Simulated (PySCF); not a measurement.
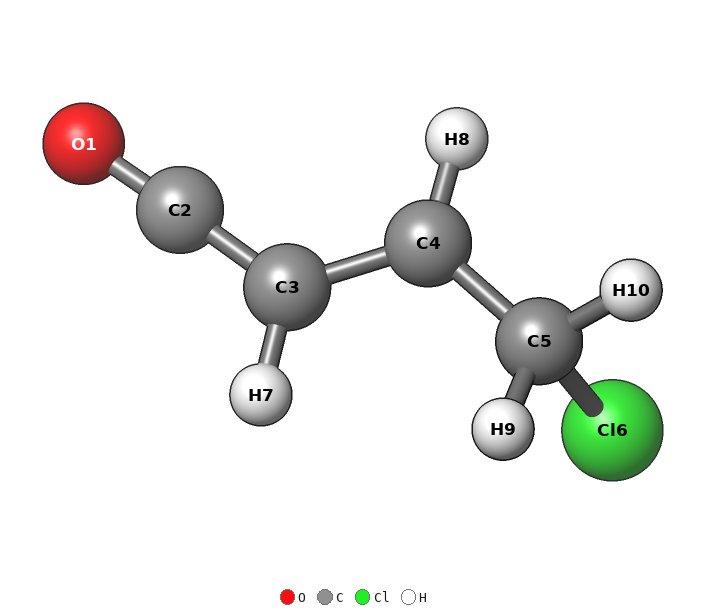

Charge 0, doublet. The geometry was computed by an optimisation with GFN2-xTB. No frequency run is at hand to confirm it as a minimum. Level of theory: UKS B3LYP, pcH-1 on C Cl H O, non-relativistic (PySCF 2.14.0).

Give the isotropic hyperfine couplings (Fermi-contact term alone) of O1, C2, C3, C4, C5, Cl6, H7, H8, H9, H10.

```json
{"atom": "O1", "isotope": "17O", "a_iso (MHz)": "−11.6"}
{"atom": "C2", "isotope": "13C", "a_iso (MHz)": "13.8"}
{"atom": "C3", "isotope": "13C", "a_iso (MHz)": "−32.8"}
{"atom": "C4", "isotope": "13C", "a_iso (MHz)": "62.4"}
{"atom": "C5", "isotope": "13C", "a_iso (MHz)": "2.2"}
{"atom": "Cl6", "isotope": "35Cl", "a_iso (MHz)": "45.0"}
{"atom": "H7", "isotope": "1H", "a_iso (MHz)": "1.5"}
{"atom": "H8", "isotope": "1H", "a_iso (MHz)": "−42.9"}
{"atom": "H9", "isotope": "1H", "a_iso (MHz)": "12.7"}
{"atom": "H10", "isotope": "1H", "a_iso (MHz)": "16.9"}
```

Timing: the PySCF run behind this (10 atoms in its input) took 59 s on one thread of AMD EPYC, with a peak memory of 0.68 GiB. The host was shared with other jobs.
